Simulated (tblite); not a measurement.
# Run report: CH₈BPSi, nudged elastic band

The run: nudged elastic band of CH₈BPSi. Method and program: GFN1-xTB, R-SCC, ALPB solvent methanol (tblite 0.8.0).

The geometry comes from this level: GFN2-xTB.

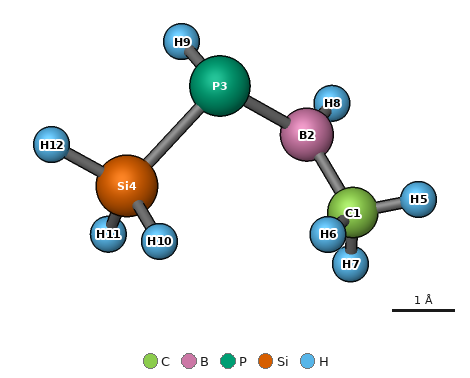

*The starting structure (ball-and-stick view, seen at a tilt; atoms are numbered from 1 in the order of the input).*

Bond lengths as drawn: B–C 1.58 Å, B–H 1.17 Å, B–P 1.85 Å, C–H 1.09 Å, H–P 1.38 Å, H–Si 1.46 to 1.47 Å and P–Si 2.22 Å.

### Input file (script.py)
```python
import json
import numpy as np
from ase import Atoms
from ase.units import Bohr
from tblite.ase import TBLite
from ase.units import kJ, mol as mol_
from ase.units import Debye
from ase.optimize import BFGS
from ase.mep import NEB

system = Atoms(["C", "B", "P", "Si", "H", "H", "H", "H", "H", "H", "H", "H"], positions=Bohr * np.array([
    [-2.449690, 2.466338, -0.483581],
    [-2.036633, 0.285235, 1.500594],
    [1.188033, -0.653429, 2.474521],
    [3.173663, -1.724451, -1.069774],
    [-3.562644, 3.996979, 0.332989],
    [-0.711180, 3.283720, -1.221595],
    [-3.544994, 1.776286, -2.087259],
    [-3.787597, -0.620492, 2.515736],
    [0.765944, -3.025225, 3.476624],
    [3.716581, 0.615125, -2.437633],
    [1.740249, -3.429078, -2.723398],
    [5.508287, -2.970990, -0.277242],
]))
start = system.get_positions()

system.calc = TBLite(
    method="GFN1-xTB",
    multiplicity=1,
    accuracy=0.1,
    solvation=("alpb", "methanol"),
    verbosity=0,
)
BFGS(system, logfile=None).run(fmax=0.01, steps=300)
end = system.copy()
ids, moving = [10, 3, 2, 1], [0, 1, 4, 5, 6, 7, 8]
end.rotate_dihedral(*ids, 240, indices=moving)
end.calc = TBLite(
    method="GFN1-xTB",
    charge=0,
    multiplicity=1,
    accuracy=0.1,
    solvation=("alpb", "methanol"),
    verbosity=0,
)
BFGS(end, logfile=None).run(fmax=0.01, steps=300)
print(f"dihedral: start {system.get_dihedral(*ids):.1f}, end {end.get_dihedral(*ids):.1f} degrees")
images = [system]
span = (end.get_dihedral(*ids) - system.get_dihedral(*ids)) % 360
for n in range(1, 8):
    im = system.copy()
    im.rotate_dihedral(*ids, span * n / 8, indices=moving)
    im.calc = TBLite(
    method="GFN1-xTB",
    accuracy=0.1,
    solvation=("alpb", "methanol"),
    verbosity=0,
)
    images.append(im)
images.append(end)
neb = NEB(images, k=0.1, climb=True, method="eb", remove_rotation_and_translation=True)
opt = BFGS(neb, logfile="-")
done = opt.run(fmax=0.03, steps=100)
e = np.array([im.get_potential_energy() for im in images])
print("converged:", done)
print("image  dihedral   E - E(start)/(kJ/mol)")
for n, im in enumerate(images):
    print(f"{n:4d} {im.get_dihedral(*ids):9.1f} {(e[n] - e[0]) / (kJ / mol_):14.5f}")
print(f"barrier forward {(e.max() - e[0]) / (kJ / mol_):.5f}, backward {(e.max() - e[-1]) / (kJ / mol_):.5f} kJ/mol")
json.dump(dict(energy=system.get_potential_energy(), forces=system.get_forces().tolist(), dipole=system.get_dipole_moment().tolist(), charges=system.get_charges().tolist(),
               symbols=system.get_chemical_symbols(), start=start.tolist(), final=system.positions.tolist(), success=bool(done), scan_energies=e.tolist(), frames=[im.positions.tolist() for im in images]), open("results.json", "w"))
```

Machine: 1 thread of Intel Xeon @ 2.50GHz (Skylake/Cascade Lake), 189 GiB of memory available, shared host.

Launch command:
```bash
python script.py
```

### Log
```
dihedral: start 315.4, end 192.7 degrees
      Step     Time          Energy          fmax
BFGS:    0 18:28:42     -335.202417        0.454465
BFGS:    1 18:28:43     -335.208279        0.341946
BFGS:    2 18:28:43     -335.226615        0.375849
BFGS:    3 18:28:43     -335.234580        0.376729
BFGS:    4 18:28:43     -335.248666        0.398823
BFGS:    5 18:28:43     -335.253986        0.288161
BFGS:    6 18:28:43     -335.257825        0.171563
BFGS:    7 18:28:43     -335.260478        0.213600
BFGS:    8 18:28:44     -335.263435        0.188944
BFGS:    9 18:28:44     -335.265122        0.150560
BFGS:   10 18:28:44     -335.266362        0.139320
BFGS:   11 18:28:44     -335.267523        0.149530
BFGS:   12 18:28:44     -335.268424        0.113693
BFGS:   13 18:28:44     -335.268847        0.054050
BFGS:   14 18:28:45     -335.269009        0.051413
BFGS:   15 18:28:45     -335.269151        0.058741
BFGS:   16 18:28:45     -335.269354        0.064781
BFGS:   17 18:28:45     -335.269579        0.061752
BFGS:   18 18:28:45     -335.269775        0.062192
BFGS:   19 18:28:45     -335.269978        0.049246
BFGS:   20 18:28:46     -335.270251        0.050706
BFGS:   21 18:28:46     -335.270528        0.042429
BFGS:   22 18:28:46     -335.270693        0.026616
converged: True
image  dihedral   E - E(start)/(kJ/mol)
   0     315.4        0.00000
   1     345.5        1.72613
   2      16.7        3.24908
   3      47.9        1.57540
   4      77.5        0.13460
   5     105.8        1.87708
   6     134.5        3.48453
   7     162.8        1.90635
   8     192.7        0.03481
barrier forward 3.48453, backward 3.44972 kJ/mol
```

### The last band as extended XYZ (Å, eV, eV/Å)
```
12
Properties=species:S:1:pos:R:3 image=0 energy=-335.30681
C    -1.3482    1.3308   -0.2502
B    -1.0759    0.1515    0.7477
P     0.6786   -0.3070    1.3003
Si    1.6836   -0.9447   -0.5326
H    -1.9282    2.1150    0.2411
H    -0.4487    1.7835   -0.6685
H    -1.9625    0.9745   -1.0800
H    -2.0169   -0.3586    1.2771
H     0.4357   -1.5307    1.9156
H     2.0491    0.2395   -1.3002
H     1.0049   -1.8360   -1.4684
H     2.9286   -1.6179   -0.1818
12
Properties=species:S:1:pos:R:3 image=1 energy=-335.28892
C    -1.4260    1.2491   -0.2848
B    -1.0577    0.1623    0.7840
P     0.7358   -0.1825    1.2885
Si    1.7155   -0.8904   -0.5359
H    -2.0246    2.0404    0.1708
H    -0.5666    1.7100   -0.7726
H    -2.0542    0.8043   -1.0594
H    -1.9492   -0.3496    1.3910
H     0.5649   -1.3809    1.9735
H     2.5856    0.1665   -1.0411
H     0.9042   -1.2993   -1.6782
H     2.5723   -2.0297   -0.2356
12
Properties=species:S:1:pos:R:3 image=2 energy=-335.27313
C    -1.5016    1.1639   -0.3119
B    -1.0439    0.1589    0.8016
P     0.7820   -0.0477    1.2560
Si    1.7510   -0.8510   -0.5361
H    -2.1202    1.9510    0.1231
H    -0.6832    1.6382   -0.8544
H    -2.1329    0.6500   -1.0392
H    -1.8843   -0.3479    1.4804
H     0.7144   -1.1879    2.0491
H     3.0064   -0.1405   -0.7651
H     1.0089   -0.7268   -1.7849
H     2.1034   -2.2603   -0.4186
12
Properties=species:S:1:pos:R:3 image=3 energy=-335.29048
C    -1.5692    1.0757   -0.3324
B    -1.0170    0.1623    0.8163
P     0.8338    0.0913    1.2136
Si    1.7689   -0.8281   -0.5372
H    -2.2153    1.8507    0.0838
H    -0.7992    1.5644   -0.9295
H    -2.1956    0.4887   -1.0066
H    -1.8047   -0.3467    1.5542
H     0.8661   -0.9708    2.1125
H     3.2101   -0.5986   -0.4883
H     1.3151   -0.2210   -1.7812
H     1.6070   -2.2679   -0.7051
12
Properties=species:S:1:pos:R:3 image=4 energy=-335.30541
C    -1.6212    0.9788   -0.3454
B    -0.9769    0.1856    0.8436
P     0.8903    0.2285    1.1804
Si    1.7628   -0.7887   -0.5481
H    -2.3019    1.7407    0.0391
H    -0.9033    1.4673   -1.0044
H    -2.2329    0.3058   -0.9497
H    -1.7106   -0.3288    1.6326
H     0.9912   -0.7738    2.1429
H     3.1564   -1.1061   -0.2593
H     1.7712    0.1198   -1.6877
H     1.1748   -2.0291   -1.0439
12
Properties=species:S:1:pos:R:3 image=5 energy=-335.28735
C    -1.6636    0.8708   -0.3480
B    -0.9466    0.2079    0.8791
P     0.9272    0.3544    1.1440
Si    1.7594   -0.7260   -0.5697
H    -2.3710    1.6285   -0.0054
H    -0.9875    1.3358   -1.0663
H    -2.2577    0.1222   -0.8763
H    -1.6286   -0.2849    1.7261
H     1.0967   -0.5921    2.1513
H     2.8706   -1.5664   -0.1442
H     2.2979    0.2432   -1.5182
H     0.9034   -1.5934   -1.3726
12
Properties=species:S:1:pos:R:3 image=6 energy=-335.27069
C    -1.7094    0.7625   -0.3396
B    -0.9295    0.2146    0.9063
P     0.9409    0.4723    1.0819
Si    1.7743   -0.6720   -0.5903
H    -2.4385    1.5132   -0.0288
H    -1.0705    1.2053   -1.1050
H    -2.2833   -0.0434   -0.8019
H    -1.5611   -0.2346    1.8142
H     1.2083   -0.3848    2.1449
H     2.4298   -1.9056   -0.1756
H     2.7937    0.1311   -1.2609
H     0.8453   -1.0585   -1.6452
12
Properties=species:S:1:pos:R:3 image=7 energy=-335.28705
C    -1.7527    0.6590   -0.3251
B    -0.9054    0.2266    0.9223
P     0.9549    0.5875    1.0056
Si    1.7838   -0.6406   -0.6037
H    -2.5094    1.3904   -0.0348
H    -1.1612    1.0854   -1.1364
H    -2.2985   -0.2021   -0.7173
H    -1.4841   -0.1868    1.8812
H     1.3151   -0.1589    2.1238
H     1.9192   -2.0701   -0.3537
H     3.1258   -0.1677   -0.9290
H     1.0124   -0.5225   -1.8330
12
Properties=species:S:1:pos:R:3 image=8 energy=-335.30645
C    -1.8051    0.5422   -0.2931
B    -0.8868    0.2832    0.9520
P     0.9674    0.6725    0.9208
Si    1.7973   -0.6077   -0.6437
H    -2.5965    1.2531   -0.0481
H    -1.2748    0.9099   -1.1720
H    -2.3086   -0.3869   -0.5695
H    -1.4103   -0.0246    1.9801
H     1.3853    0.0097    2.0701
H     1.4141   -2.0143   -0.7142
H     3.2516   -0.6029   -0.5400
H     1.4664   -0.0342   -1.9425
```

### Summary

```json
{"quantity": "outcome", "value": "converged"}
{"quantity": "wall time", "value": "7.5 s"}
{"quantity": "peak memory", "value": "0.099 GiB"}
```
